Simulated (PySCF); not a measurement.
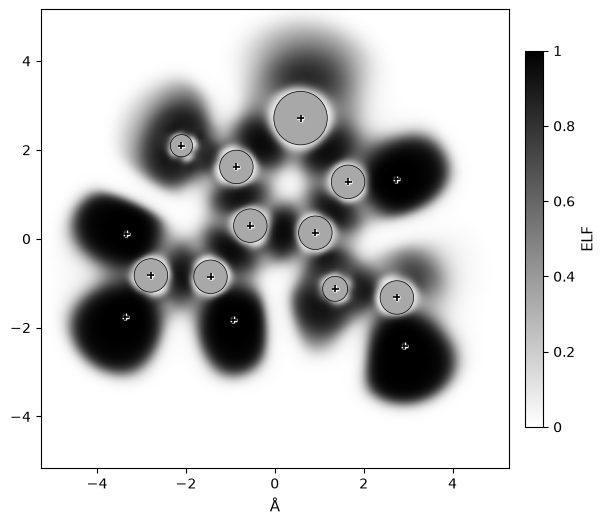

The electron localisation function on a plane through atoms (crosses mark nuclei in the plane; grey discs cover the cores).

Method: PBE0/def2-SVPD, SCF density, gas phase (PySCF 2.14.0).

Candidates:
A. C6H17GaO (SMILES C[CH2][Ga](<-[OH2])([CH2]C)[CH2]C)
B. C7H8FOP (SMILES C=Cc1c(OC)c[pH]c1F)
C. C6H18GaN (SMILES C[CH2][Ga](<-[NH3])([CH2]C)[CH2]C)

Question: Which candidate gave the map?

Answer: Candidate B: C7H8FOP on the plane of atoms C1, C2 and H13, which holds C, O, P, F and H. C–F (1.33 Å): the ELF peaks at about 0.85 between the atoms: a polar covalent bond. C–O (1.34 Å): the ELF peaks at about 0.90 between the atoms: a shared but strongly polarised pair.

Timing: 3 timed runs behind this (TDDFT PBE0/def2-SVPD; inputs of 18 to 26 atoms) took 66 s to 5.8 min of wall time each, on 1 to 2 threads of various Arm Neoverse and Intel Xeon processors. The hosts were shared with other jobs.
